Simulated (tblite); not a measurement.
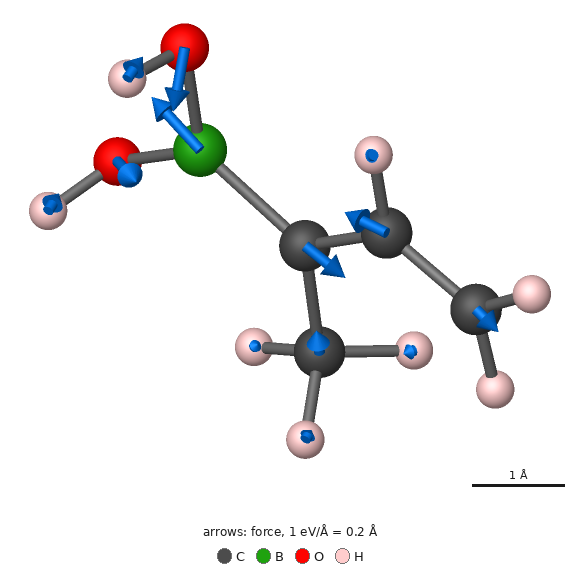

Starting geometry of C$_{4}$H$_{8}$BO$_{2}$ (charge +1) with the computed forces as blue arrows. The picture is a ball-and-stick view, seen from a free direction.

These are results of GFN2-xTB geometry optimisation, gas phase (tblite), not measurements. 

What follows when this structure is relaxed?

Answer. It isn't relaxed: the largest force vector, on the B atom, is 4.07 eV/Å. The final displacements have little in common with the starting forces (cosine between the two patterns 0.26). The energy falls by 2.304 eV in 139 geometry steps. The atom that moves furthest after the best rigid fit is an H atom (1.23 Å). Largest moves by element: H 1.23 Å, O 1.11 Å, B 0.44 Å, C 0.24 Å. Among the contacts that change: B–O 1.468 → 1.334 Å, C–C 1.524 → 1.441 Å, C–C 1.473 → 1.410 Å, B–C 1.568 → 1.623 Å. Among the angles between lasting bonds that change: B–O–H 104.5° → 121.5°, B–O–H 104.7° → 121.3°, O–B–O 119.2° → 130.2°. Among other motions, groups turn about B–O by about 90°, B–O by about 90°, C–C by about 70°.

Timing: the GFN2-xTB geometry optimisation behind this (15 atoms in its input) took 0.76 s of wall time on one thread of Arm Neoverse V1, with a peak memory of 0.18 GiB. The host was shared, so the time is rough.
